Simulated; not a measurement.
# Bands of puckered SnS monolayer along high-symmetry lines in an electric field

Puckered SnS monolayer, a = 4.380 Å and b = 4.055 Å in the plane. Calculated with the PBE functional (a plane-wave cutoff of 420 eV and 10 × 12 × 1 k-points). The field stands at right angles to the layer. Each panel has its zero at its own valence-band top.

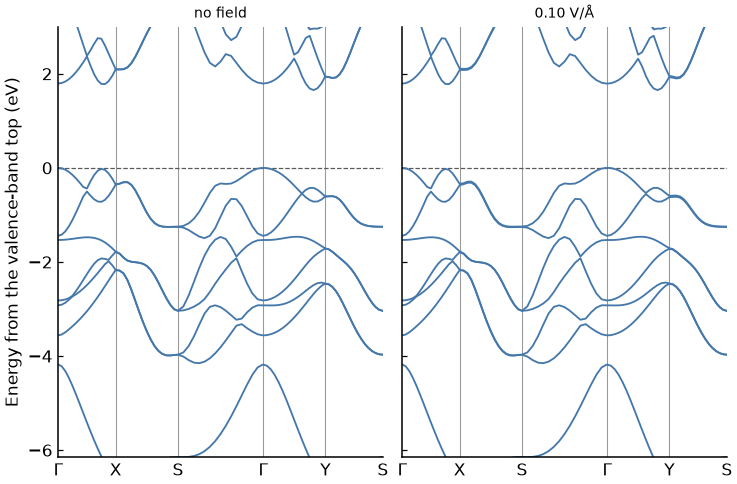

```
   field  gap on the path (eV)  smallest vertical gap (eV)  valence top                               conduction bottom
no field                  1.65                        1.79            Γ  between Y and Γ (about 19 % of the way from Y)
0.10 V/Å                  1.65                        1.79            Γ  between Y and Γ (about 19 % of the way from Y)
```

The gap on this path changes by less than 0.01 eV. PBE as a rule gives too small a gap, so the measured one is probably larger. Spin–orbit coupling is left out.

Wall times of the underlying runs (PBE-D3(BJ), SnS, 4 atoms, k-mesh 10×12×1, cutoff 420 eV), all on 2 threads of Arm Neoverse V2, shared host:

| run | wall time |
| --- | --- |
| SCF, bands and DOS | 32 s |
| SCF and bands | 31 s |
